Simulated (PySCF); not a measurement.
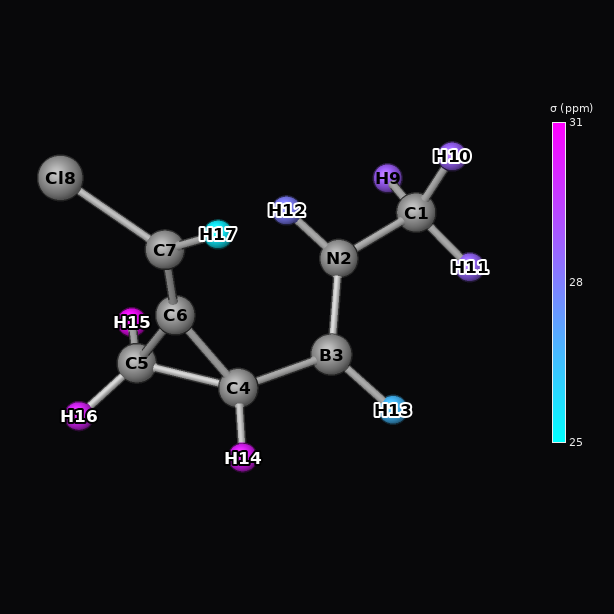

Atoms are coloured by their isotropic NMR shieldings (H only, the others grey). The geometry was computed by an optimisation with GFN2-xTB. No frequency run is at hand to confirm it as a minimum. Properties computed with GIAO PBE0/pcSseg-1 NMR shielding, non-relativistic, gas phase (PySCF 2.14.0).

### Which H atom is the most shielded (lowest chemical shift)?

H15 (30.75 ppm).

### Which H atom is the least shielded (highest chemical shift)?

H17 (25.38 ppm).

### How wide is the range of H shifts?

5.36 ppm.

Give the isotropic NMR shieldings of the H atoms atom by atom.

```json
{"atom": "H9", "σ (ppm)": "28.75"}
{"atom": "H10", "σ (ppm)": "28.66"}
{"atom": "H11", "σ (ppm)": "28.58"}
{"atom": "H12", "σ (ppm)": "28.02"}
{"atom": "H13", "σ (ppm)": "26.60"}
{"atom": "H14", "σ (ppm)": "30.30"}
{"atom": "H15", "σ (ppm)": "30.75"}
{"atom": "H16", "σ (ppm)": "30.17"}
{"atom": "H17", "σ (ppm)": "25.38"}
```

The geometry is semi-empirical. Around B such bond lengths and angles can be off by a tenth of an ångström or more and by several degrees, and values that hang on the shape move with them.

Cost: the PBE0/pcSseg-1 NMR shielding run behind this (17 atoms in its input) took 35 s of wall time on one thread of Arm Neoverse V1, with a peak memory of 0.88 GiB. The host was shared with other jobs, which can slow a run.
